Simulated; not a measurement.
**Li2BeB2 (element-swapped structure): how the settings move a single-point run**

How sensitive is a single-point run of Li2BeB2 (element-swapped structure) to its settings? A reference run comes first, then four runs with altered input.

Program: an electronic-structure code. Level of theory: reference: DFT r2SCAN, plane waves, PAW, scalar-relativistic, no spin polarisation. These are calculated values, not measurements.

**1. The system as given**

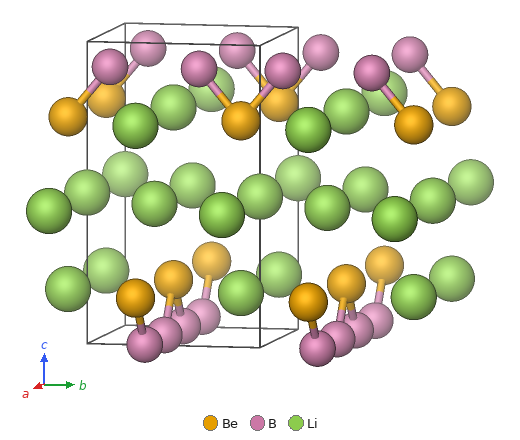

The starting structure, seen slightly off an axis (beryllium amber, boron pink, lithium green). 2×2×1 cells are drawn. Atoms on the faces are drawn again on the opposite ones.

As a file:

```cif
data_structure
_symmetry_space_group_name_H-M 'P-4m2'
_symmetry_Int_Tables_number 115
_cell_length_a 4.2344
_cell_length_b 4.2344
_cell_length_c 7.2694
_cell_angle_alpha 90.000
_cell_angle_beta 90.000
_cell_angle_gamma 90.000
_cell_volume 130.34
loop_
_atom_site_label
_atom_site_type_symbol
_atom_site_symmetry_multiplicity
_atom_site_Wyckoff_symbol
_atom_site_fract_x
_atom_site_fract_y
_atom_site_fract_z
_atom_site_occupancy
Be1 Be 2 g 0.00000 0.50000 0.21840 1
B1 B 4 k 0.24240 0.50000 0.05010 1
Li1 Li 1 d 0.00000 0.00000 0.50000 1
Li2 Li 1 c 0.50000 0.50000 0.50000 1
Li3 Li 2 g 0.50000 0.00000 0.21130 1
```

**2. Reference**

input.yaml reads:

```yaml
crystal:
  lattice:
    - [4.234351, 0.0, 0.0]
    - [0.0, 4.234351, 0.0]
    - [0.0, 0.0, 7.269366]
  atoms:
    - { symbol: Be, position: [0.0, 0.5, 0.2184] }
    - { symbol: Be, position: [0.5, 0.0, 0.7816] }
    - { symbol: B, position: [0.2424, 0.5, 0.0501] }
    - { symbol: B, position: [0.5, 0.7576, 0.9499] }
    - { symbol: B, position: [0.7576, 0.5, 0.0501] }
    - { symbol: B, position: [0.5, 0.2424, 0.9499] }
    - { symbol: Li, position: [0.0, 0.0, 0.5] }
    - { symbol: Li, position: [0.5, 0.5, 0.5] }
    - { symbol: Li, position: [0.5, 0.0, 0.2113] }
    - { symbol: Li, position: [0.0, 0.5, 0.7887] }
  symmetry: { tolerance: 0.0003 }
kpoints:
  mp_grid: { grid: [4, 4, 3], shift: [0, 0, 0] }
magnetization:
  spin_polarized: false
scf:
  occupations: { method: fermi_dirac, width: 0.0274 }
hamiltonian:
  pseudopotentials: { kind: paw }
  xc: r2scan
basis:
  ecutwfc: 500
output:
  forces: true
  stress: true
  eigenvalues: true
```

Started as:

```
$ dft run input.yaml --threads 1 --pin off --max-ram 2560MiB --backend cpu --events-out ev --progress --plain --runs-dir out
```

The log of the run, shortened:

```text
Warning: RAYON_NUM_THREADS=1 ignored (pool sized by the plan → 1); use --threads N
[...]
Pseudopotentials: kind: paw
Pseudopotential: Be, paw, valence charge 2, recommended cutoff 500 eV (meta_gga), Be.paw
Pseudopotential: B, paw, valence charge 3, recommended cutoff 500 eV (meta_gga), B.paw
Pseudopotential: Li, paw, valence charge 3, recommended cutoff 500 eV (meta_gga), Li.paw
Functional definition: r2SCAN
[...]
Crystal: 10 atoms, lattice volume = 130.338 Å³
Basis set: ecut = 500 eV, 3339 PW (Γ), exchange–correlation on 128×128×216 points (64 copies of the dense FFT grid, shifted against one another)
Bands: 24, of which v1, the nominal top of the filled ones, is band 14 counted from 1 (13 counted from 0)
Symmetry: 8 space group operations
Space group: P-4m2 (ITA 115), of the structure as read, at distance tolerance 1.5e-3 Å
k-points: 12 of 48 (time reversal used)
[...]
SCF iter   1: F=—  HF=-1627.383116 eV  |F-HF|=—  |Δ(HF+E_count)|=         —  Δρ=7.97e-3  dr2=1.82e-1  dr2_τ=5.45e-1  ethr=1.77e-3  ⟨swp⟩=8.2  Hψ=1768  notcnv=0  defer=10
[...]
SCF iter   8: F=-1627.446257 eV  HF=-1627.446257 eV  |F-HF|=2.46e-8  |Δ(HF+E_count)|=   4.00e-9  Δρ=4.89e-6  dr2=8.84e-8  dr2_τ=4.79e-10  ethr=3.57e-10  ⟨swp⟩=8.8  Hψ=1500  notcnv=0
[...]
SCF converged after 8 iterations
Free energy (F): -1627.446257 eV
[...]
E sigma→0 (E₀):  -1627.440615 eV
Entropy (-TS):   -0.011285 eV (-1.128 meV/atom)
Fermi energy:    2.735462 eV
[...]
--- Forces (eV/Å), atoms counted from 1 ---
  atom   1  Be     0.00000000     0.00000000     5.85238012
  atom   2  Be     0.00000000     0.00000000    -5.85238012
  atom   3  B      2.65804774     0.00000000    -1.75265375
  atom   4  B      0.00000000    -2.65804774     1.75265375
  atom   5  B     -2.65804774     0.00000000    -1.75265375
  atom   6  B      0.00000000     2.65804774     1.75265375
  atom   7  Li     0.00000000     0.00000000     0.00000000
  atom   8  Li    -0.00000000     0.00000000     0.00000000
[...]
--- Stress (GPa, compression-positive) ---
        1.652998       0.000000      -0.000000
        0.000000       1.652998       0.000000
       -0.000000       0.000000      15.524503
  P = ⅓ Tr σ = 6.2768 GPa (62.768 kbar)
--- Band table (eV; the first three rows and the last of 12) ---
  k-point 0: bands = ["-45.3117", "-44.9336", "-44.5649", "-44.5648", "-9.4485", "-4.0498", "-3.0927", "-1.8746", "-1.8746", "-0.9214", "-0.5909", "2.3191", "2.3191", "3.4114", "3.4594", "4.7421", "5.7574", "5.7574", "7.2955", "8.6582", "8.8772", "9.0377", "9.0377"]
[...]
```

Wall time 9.6 s (1 thread of Arm Neoverse V2, shared host); peak memory 0.53 GiB.

**3. Changing settings: preconditioner kerker_dos, ecutwfc 550 eV**

Edit input.yaml of step 2 so:

```diff
@@ -23,2 +23,3 @@
   occupations: { method: fermi_dirac, width: 0.0274 }
+  mixing: { preconditioner: kerker_dos }
 hamiltonian:
@@ -27,3 +28,3 @@
 basis:
-  ecutwfc: 500
+  ecutwfc: "550 eV"
 output:
@@ -32 +33,5 @@
   eigenvalues: true
+  write_density: true
+  write_potential: true
+  elf: true
+  volumetric_format: npy
```

Started as:

```
$ dft run input.yaml --threads 1 --pin off --max-ram 2560MiB --backend cpu --events-out ev --progress --plain --runs-dir out
```

The log of the run, shortened:

```text
Warning: RAYON_NUM_THREADS=1 ignored (pool sized by the plan → 1); use --threads N
[...]
Pseudopotentials: kind: paw
Pseudopotential: Be, paw, valence charge 2, recommended cutoff 500 eV (meta_gga), Be.paw
Pseudopotential: B, paw, valence charge 3, recommended cutoff 500 eV (meta_gga), B.paw
Pseudopotential: Li, paw, valence charge 3, recommended cutoff 500 eV (meta_gga), Li.paw
Functional definition: r2SCAN
[...]
Crystal: 10 atoms, lattice volume = 130.338 Å³
Basis set: ecut = 550 eV, 3783 PW (Γ), exchange–correlation on 144×144×240 points (64 copies of the dense FFT grid, shifted against one another)
Bands: 24, of which v1, the nominal top of the filled ones, is band 14 counted from 1 (13 counted from 0)
Symmetry: 8 space group operations
Space group: P-4m2 (ITA 115), of the structure as read, at distance tolerance 1.5e-3 Å
k-points: 12 of 48 (time reversal used)
[...]
SCF converged after 9 iterations
Free energy (F): -1627.446922 eV
[...]
E sigma→0 (E₀):  -1627.441279 eV
Entropy (-TS):   -0.011286 eV (-1.129 meV/atom)
Fermi energy:    2.735439 eV
[...]
--- Forces (eV/Å), atoms counted from 1 ---
  atom   1  Be     0.00000000     0.00000000     5.85209285
  atom   2  Be     0.00000000     0.00000000    -5.85209285
  atom   3  B      2.65785131     0.00000000    -1.75259730
  atom   4  B      0.00000000    -2.65785131     1.75259730
  atom   5  B     -2.65785131     0.00000000    -1.75259730
  atom   6  B      0.00000000     2.65785131     1.75259730
  atom   7  Li     0.00000000     0.00000000     0.00000000
  atom   8  Li    -0.00000000     0.00000000     0.00000000
[...]
--- Stress (GPa, compression-positive) ---
        1.652385       0.000000      -0.000000
        0.000000       1.652385       0.000000
       -0.000000       0.000000      15.522726
  P = ⅓ Tr σ = 6.2758 GPa (62.758 kbar)
--- Band table (eV; the first three rows and the last of 12) ---
[... band rows left out ...]
[...]
```

Wall time 13 s (1 thread of Arm Neoverse V2, shared host); peak memory 0.63 GiB.

Changing the mixing and cutoff hardly moves the energy: -0.1 meV/atom.

**4. Variant: mp_grid.shift [0.5, 0.5, 0.5]**

Edit input.yaml of step 2 so:

```diff
@@ -18,3 +18,3 @@
 kpoints:
-  mp_grid: { grid: [4, 4, 3], shift: [0, 0, 0] }
+  mp_grid: { grid: [4, 4, 3], shift: [0.5, 0.5, 0.5] }
 magnetization:
@@ -32 +32,5 @@
   eigenvalues: true
+  write_density: true
+  write_potential: true
+  elf: true
+  volumetric_format: npy
```

Started as:

```
$ dft run input.yaml --threads 1 --pin off --max-ram 2560MiB --backend cpu --events-out ev --progress --plain --runs-dir out
```

The log of the run, shortened:

```text
Warning: RAYON_NUM_THREADS=1 ignored (pool sized by the plan → 1); use --threads N
[...]
Pseudopotentials: kind: paw
Pseudopotential: Be, paw, valence charge 2, recommended cutoff 500 eV (meta_gga), Be.paw
Pseudopotential: B, paw, valence charge 3, recommended cutoff 500 eV (meta_gga), B.paw
Pseudopotential: Li, paw, valence charge 3, recommended cutoff 500 eV (meta_gga), Li.paw
Functional definition: r2SCAN
[...]
Crystal: 10 atoms, lattice volume = 130.338 Å³
Basis set: ecut = 500 eV, 3339 PW (Γ), exchange–correlation on 128×128×216 points (64 copies of the dense FFT grid, shifted against one another)
Bands: 24, of which v1, the nominal top of the filled ones, is band 14 counted from 1 (13 counted from 0)
Symmetry: 8 space group operations
Space group: P-4m2 (ITA 115), of the structure as read, at distance tolerance 1.5e-3 Å
k-points: 6 of 48 (time reversal used)
[...]
SCF converged after 8 iterations
Free energy (F): -1627.407595 eV
[...]
E sigma→0 (E₀):  -1627.403054 eV
Entropy (-TS):   -0.009082 eV (-0.908 meV/atom)
Fermi energy:    2.845913 eV
[...]
--- Forces (eV/Å), atoms counted from 1 ---
  atom   1  Be     0.00000000     0.00000000     5.75584156
  atom   2  Be     0.00000000     0.00000000    -5.75584156
  atom   3  B      2.83815421     0.00000000    -1.38616919
  atom   4  B      0.00000000    -2.83815421     1.38616919
  atom   5  B     -2.83815421     0.00000000    -1.38616919
  atom   6  B      0.00000000     2.83815421     1.38616919
  atom   7  Li     0.00000000     0.00000000     0.00000000
  atom   8  Li     0.00000000     0.00000000     0.00000000
[...]
--- Stress (GPa, compression-positive) ---
        2.042509       0.000000      -0.000000
        0.000000       2.042509       0.000000
       -0.000000       0.000000      14.684064
  P = ⅓ Tr σ = 6.2564 GPa (62.564 kbar)
--- Band table (eV; the first three rows and the last of 6) ---
[... band rows left out ...]
[...]
```

Wall time 8.2 s (1 thread of Arm Neoverse V2, shared host); peak memory 0.51 GiB.

Changing the k-point mesh moves the energy by +3.9 meV/atom, and the mesh shows a spacing of 0.08 eV at the Fermi level, which on a coarse mesh need not be a gap and the largest force goes from 5.85 to 5.76 eV/Å. The energy is not variational in the mesh, so the sign tells nothing. A gap read on a mesh depends on which points the mesh holds, and a coarse mesh shifts the density too.

**5. Variant: occupations.method methfessel_paxton, occupations.width 0.15**

Edit input.yaml of step 2 so:

```diff
@@ -22,3 +22,3 @@
 scf:
-  occupations: { method: fermi_dirac, width: 0.0274 }
+  occupations: { method: methfessel_paxton, width: 0.15 }
 hamiltonian:
```

Started as:

```
$ dft run input.yaml --threads 1 --pin off --max-ram 2560MiB --backend cpu --events-out ev --progress --plain --runs-dir out
```

The log of the run, shortened:

```text
Warning: RAYON_NUM_THREADS=1 ignored (pool sized by the plan → 1); use --threads N
[...]
Pseudopotentials: kind: paw
Pseudopotential: Be, paw, valence charge 2, recommended cutoff 500 eV (meta_gga), Be.paw
Pseudopotential: B, paw, valence charge 3, recommended cutoff 500 eV (meta_gga), B.paw
Pseudopotential: Li, paw, valence charge 3, recommended cutoff 500 eV (meta_gga), Li.paw
Functional definition: r2SCAN
[...]
Crystal: 10 atoms, lattice volume = 130.338 Å³
Basis set: ecut = 500 eV, 3339 PW (Γ), exchange–correlation on 128×128×216 points (64 copies of the dense FFT grid, shifted against one another)
Bands: 24, of which v1, the nominal top of the filled ones, is band 14 counted from 1 (13 counted from 0)
Symmetry: 8 space group operations
Space group: P-4m2 (ITA 115), of the structure as read, at distance tolerance 1.5e-3 Å
k-points: 12 of 48 (time reversal used)
[...]
Free energy (F): -1627.443973 eV
[...]
E sigma→0 (E₀):  -1627.441020 eV
Entropy (-TS):   -0.011810 eV (-1.181 meV/atom)
Fermi energy:    2.746159 eV
[...]
--- Forces (eV/Å), atoms counted from 1 ---
  atom   1  Be     0.00000000     0.00000000     5.83782329
  atom   2  Be     0.00000000     0.00000000    -5.83782329
  atom   3  B      2.65806758     0.00000000    -1.72921150
  atom   4  B      0.00000000    -2.65806758     1.72921150
  atom   5  B     -2.65806758     0.00000000    -1.72921150
  atom   6  B      0.00000000     2.65806758     1.72921150
  atom   7  Li     0.00000000     0.00000000     0.00000000
  atom   8  Li    -0.00000000     0.00000000     0.00000000
[...]
--- Stress (GPa, compression-positive) ---
        1.696755       0.000000      -0.000000
        0.000000       1.696755       0.000000
       -0.000000       0.000000      15.473170
  P = ⅓ Tr σ = 6.2889 GPa (62.889 kbar)
--- Band table (eV; the first three rows and the last of 12) ---
[... band rows left out ...]
[...]
```

Run time: 9.7 s. Hardware: 1 thread of Arm Neoverse V2, shared host; peak memory 0.53 GiB.

Changing the smearing hardly moves the energy: 0.0 meV/atom.

**6. Changed: chi_scale 0.1**

Edit input.yaml of step 2 so:

```diff
@@ -23,2 +23,3 @@
   occupations: { method: fermi_dirac, width: 0.0274 }
+  initial_density: { chi_scale: 0.1 }
 hamiltonian:
```

Started as:

```
$ dft run input.yaml --threads 1 --pin off --max-ram 2560MiB --backend cpu --events-out ev --progress --plain --runs-dir out
```

The log of the run, shortened:

```text
Warning: RAYON_NUM_THREADS=1 ignored (pool sized by the plan → 1); use --threads N
[...]
Pseudopotentials: kind: paw
Pseudopotential: Be, paw, valence charge 2, recommended cutoff 500 eV (meta_gga), Be.paw
Pseudopotential: B, paw, valence charge 3, recommended cutoff 500 eV (meta_gga), B.paw
Pseudopotential: Li, paw, valence charge 3, recommended cutoff 500 eV (meta_gga), Li.paw
Functional definition: r2SCAN
[...]
Crystal: 10 atoms, lattice volume = 130.338 Å³
Basis set: ecut = 500 eV, 3339 PW (Γ), exchange–correlation on 128×128×216 points (64 copies of the dense FFT grid, shifted against one another)
Bands: 24, of which v1, the nominal top of the filled ones, is band 14 counted from 1 (13 counted from 0)
Symmetry: 8 space group operations
Space group: P-4m2 (ITA 115), of the structure as read, at distance tolerance 1.5e-3 Å
k-points: 12 of 48 (time reversal used)
[...]
SCF converged after 10 iterations
Free energy (F): -1627.446257 eV
[...]
E sigma→0 (E₀):  -1627.440614 eV
Entropy (-TS):   -0.011286 eV (-1.129 meV/atom)
Fermi energy:    2.735408 eV
[...]
--- Forces (eV/Å), atoms counted from 1 ---
  atom   1  Be     0.00000000     0.00000000     5.85211627
  atom   2  Be     0.00000000     0.00000000    -5.85211627
  atom   3  B      2.65804601     0.00000000    -1.75266333
  atom   4  B      0.00000000    -2.65804601     1.75266333
  atom   5  B     -2.65804601     0.00000000    -1.75266333
  atom   6  B      0.00000000     2.65804601     1.75266333
  atom   7  Li     0.00000000     0.00000000     0.00000000
  atom   8  Li    -0.00000000     0.00000000     0.00000000
[...]
--- Stress (GPa, compression-positive) ---
        1.653112       0.000000      -0.000000
        0.000000       1.653112       0.000000
       -0.000000       0.000000      15.523159
  P = ⅓ Tr σ = 6.2765 GPa (62.765 kbar)
--- Band table (eV; the first three rows and the last of 12) ---
[... band rows left out ...]
[...]
```

It took 12 s on 1 thread of Arm Neoverse V2, shared host; peak memory 0.51 GiB.

Same state: the changed start leaves the energy within 0.5 meV/atom. Cost: 10 SCF cycles against 8.

**7. Comparison**

| run | ending | energy change | pressure (GPa) | gap (eV) | force (eV/Å) | cycles | time |
| --- | --- | --- | --- | --- | --- | --- | --- |
| reference | converged | 0 | 6.3 | 0.00 | 5.85 | 8 | 9.6 s |
| 1: preconditioner kerker_dos, ecutwfc 550 eV | converged | -0.1 meV/atom | 6.3 | 0.00 | 5.85 | 9 | 13 s |
| 2: mp_grid.shift [0.5, 0.5, 0.5] | converged | +3.9 meV/atom | 6.3 | 0.08 | 5.76 | 8 | 8.2 s |
| 3: occupations.method methfessel_paxton, occupations.width 0.15 | converged | 0.0 meV/atom (σ→0) | 6.3 | 0.00 | 5.84 | 8 | 9.7 s |
| 4: chi_scale 0.1 | converged | 0.0 meV/atom | 6.3 | 0.00 | 5.85 | 10 | 12 s |

Times don't compare one to one where runs were asked for different outputs or read a saved state (see the inputs); cycles may leave out searches for a lower state.

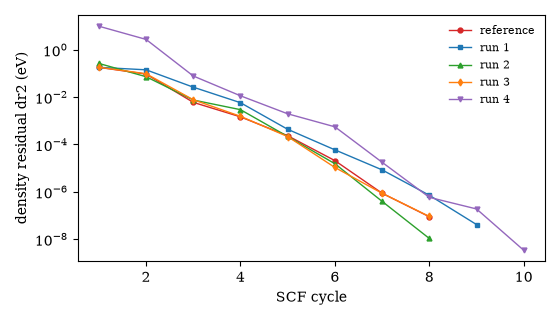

Residual by cycle in the longest SCF loop of each run; runs are numbered as in the table.

The gap spans 0.00 to 0.08 eV over the reference and the converged variants (gaps read on unlike meshes, which can miss the band edges).

Caveats on the reference run: its mesh is coarse for a cell with so small a gap or none; the cell is far from equilibrium (6 GPa, forces up to 5.9 eV/Å), so its values aren't those of the relaxed material; the structure is made up and not relaxed.
